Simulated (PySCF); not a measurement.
| atom | x (Å) | y (Å) | z (Å) |
| --- | --- | --- | --- |
| Cl | 1.8895 | -1.8818 | 1.5538 |
| C | 1.7017 | -0.4986 | 0.4600 |
| Br | 2.6782 | -0.8321 | -1.2456 |
| C | 0.2888 | -0.2309 | 0.1567 |
| C | -0.8835 | -0.8467 | 0.3380 |
| C | -1.6893 | 0.2543 | -0.2958 |
| C | -0.3259 | 0.9391 | -0.5595 |
| Br | -0.0687 | 2.6704 | 0.3075 |
| H | 2.2077 | 0.3657 | 0.8971 |
| H | -1.1725 | -1.7845 | 0.7720 |
| H | -2.3376 | 0.7974 | 0.3894 |
| H | -2.2497 | -0.0187 | -1.1885 |
| H | -0.0430 | 1.0668 | -1.6029 |

Geometry: GFN2-xTB.

These are results of PySCF 2.14.0, CAM-B3LYP/def2-SVPD, SCF density, gas phase, not measurements.

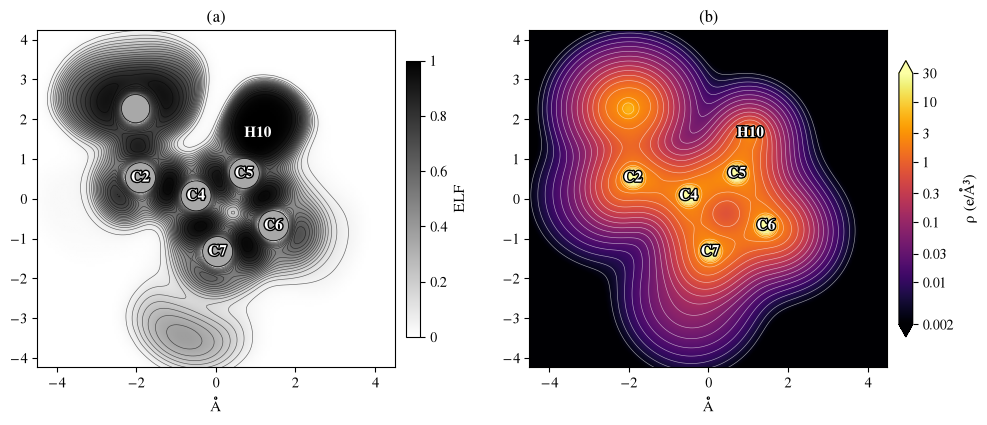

C5H5Br2Cl. (a) ELF; (b) electron density on the plane of atoms C4, C5 and C6. Grey discs cover the atomic cores in the ELF map.

Interpret the plot.

The section cuts through C and H sites. C–C (1.34 Å): ρ at the midpoint is about 2.3 e/Å³; the ELF peaks at about 0.90 between the atoms: a multiple bond. C–H (1.07 Å): ρ at the midpoint is about 2 e/Å³; the ELF climbs to about 1 towards the hydrogen, as it does in any bond to H (a covalent bond by its length). C–C (1.47 Å): the density is about 1.9 e/Å³ at the midpoint; the ELF peaks at about 0.95 between the atoms; a shared electron pair. C–C (1.55 Å): the density is about 1.6 e/Å³ at the midpoint; the ELF peaks at about 0.95 between the atoms: localised, covalent bonding. The ELF also peaks beside Cl1, away from the bonds: lone-pair regions.

Cost: the TDDFT CAM-B3LYP/def2-SVPD run behind this (13 atoms in its input) took 95 s of wall time on one thread of Arm Neoverse V1, with a peak memory of 1.2 GiB. The host was shared with other jobs.
